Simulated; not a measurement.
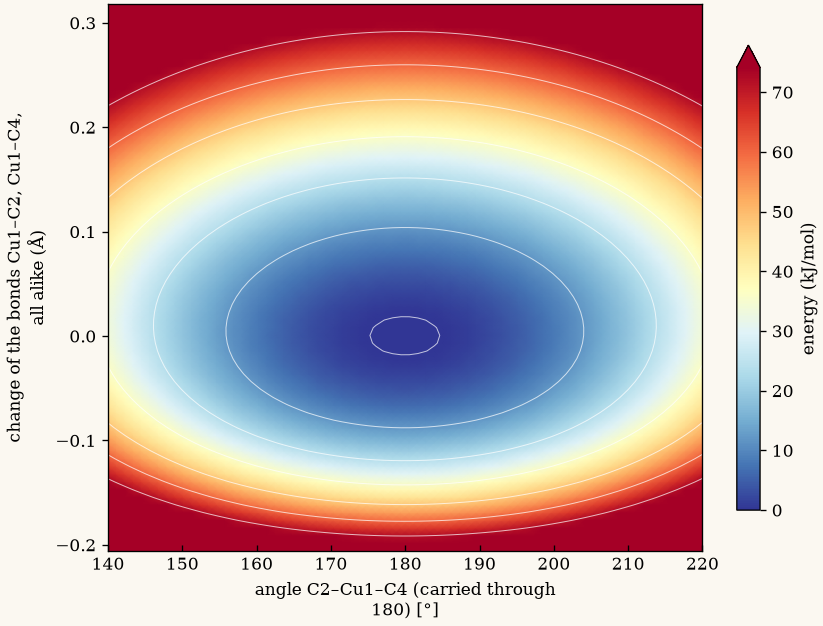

Energy landscape of Cu(CO)Me (C₂H₃CuO). The first coordinate is: angle C2–Cu1–C4 (carried through 180); the second: change of the bonds Cu1–C2, Cu1–C4, all alike. Nothing is relaxed (all other coordinates rigid). Grid: 15 × 15 points. Points are written as (first, second). Energies: kJ/mol, counted from the lowest grid point. Method: RKS PBE-D4/def2-SVP.

Drawn: a smooth colour map with a few white contour lines, one colour for all values above the top of the scale. Between grid points the surface is interpolated. 

> Describe this landscape.

The lowest grid point is at (180.0°, 0.019 Å). No other kind of well shows on this grid. The highest grid point, (220.0°, −0.206 Å), lies 128 kJ/mol above the lowest. Round the minimum the two coordinates are nearly uncoupled.

Grid values (kJ/mol):

```csv
"second ↓, first →",140.0,145.7,151.4,157.1,162.9,168.6,174.3,180.0,185.7,191.4,197.1,202.9,208.6,214.3,220.0
0.318,105,99,94,90,86,84,83,82,83,84,87,90,94,99,105
0.280,92,85,80,76,72,70,68,68,68,70,72,76,80,85,92
0.243,79,73,67,62,59,56,54,54,54,56,59,62,67,73,79
0.206,68,61,55,50,46,43,41,41,41,43,46,50,55,61,68
0.168,57,49,43,38,34,31,29,29,29,31,34,38,43,50,57
0.131,48,40,34,28,24,21,19,18,19,21,24,28,34,40,48
0.093,40,32,25,20,15,12,10,10,10,12,15,20,26,32,40
0.056,35,27,20,14,9,6,4,3,4,6,9,14,20,27,36
0.019,33,25,17,11,6,3,1,0,1,3,6,11,17,25,34
−0.019,35,26,18,12,6,3,1,0,1,3,7,12,18,26,35
−0.056,41,31,23,16,11,7,5,4,5,7,11,16,23,31,41
−0.093,51,41,33,26,21,17,14,14,14,17,21,26,33,42,52
−0.131,69,58,50,42,37,33,30,30,30,33,37,42,50,59,69
−0.168,93,82,73,66,60,56,54,53,54,56,60,66,73,83,93
−0.206,127,116,107,99,93,89,87,86,87,89,93,99,107,116,128
```

The whole map (225 points run) took 8.9 min on 1 thread of AMD EPYC 7R13 Processor (Zen 3), on a shared host.
